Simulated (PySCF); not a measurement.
Input

```
{"job": {"xc": "WP04", "basis": "pcSseg-1", "solvent": "chloroform", "kind": "nmr", "pop": true}, "charge": 0, "multiplicity": 1}
C     -1.797596    -0.142465     0.591737
C     -0.627774    -0.381380    -0.327647
F     -0.956860     0.020077    -1.608355
C      0.627474     0.382029     0.076542
C      1.797726     0.141734    -0.841910
F      0.955745    -0.018055     1.357864
H     -1.536660    -0.443836     1.615396
H     -2.670662    -0.722322     0.260559
H     -2.067536     0.924707     0.596406
H     -0.380948    -1.458554    -0.367030
H      0.380861     1.459349     0.114582
H      1.537059     0.441108    -1.866233
H      2.067980    -0.925332    -0.844456
H      2.670514     0.722467    -0.511521
```

Run with:

```sh
OMP_NUM_THREADS=1 python ens_run.py task.json out
```

Geometry: PBE0-D3(BJ)/def2-SVP.

Level of theory: WP04/pcSseg-1, SCF density, in a chloroform solvent model, non-relativistic (PySCF).

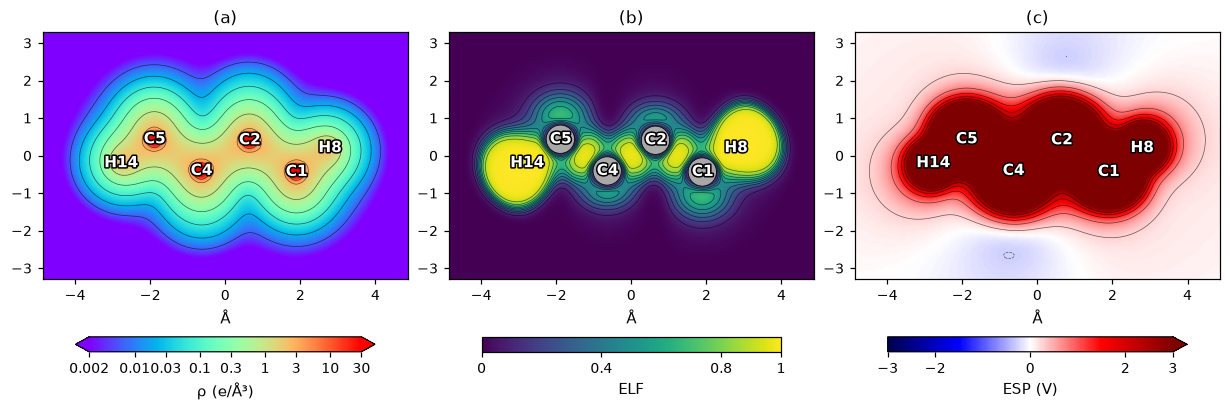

C4H8F2. (a) electron density; (b) electron localisation function; (c) molecular electrostatic potential on the plane of atoms C2, C4 and C5. Grey discs cover the atomic cores in the ELF map.

**What do the fields say about this system?**

- Atoms in the plane: C and H.
- C–C (1.51 Å): ρ at the midpoint is about 1.8 e/Å³; the ELF peaks at about 0.95 between the atoms (localised, covalent bonding).
- C–H (1.10 Å): ρ at the midpoint is about 2 e/Å³; the ELF climbs to about 1 towards the hydrogen, as it does in any bond to H; an ordinary covalent bond to hydrogen.
- The potential has no marked negative region in this plane.

The WP04/pcSseg-1 NMR shielding run behind this (14 atoms in its input) took 56 s of wall time on one thread of Intel Xeon at 2.5 GHz, with a peak memory of 0.81 GiB. The host was shared with other jobs, which can slow a run.
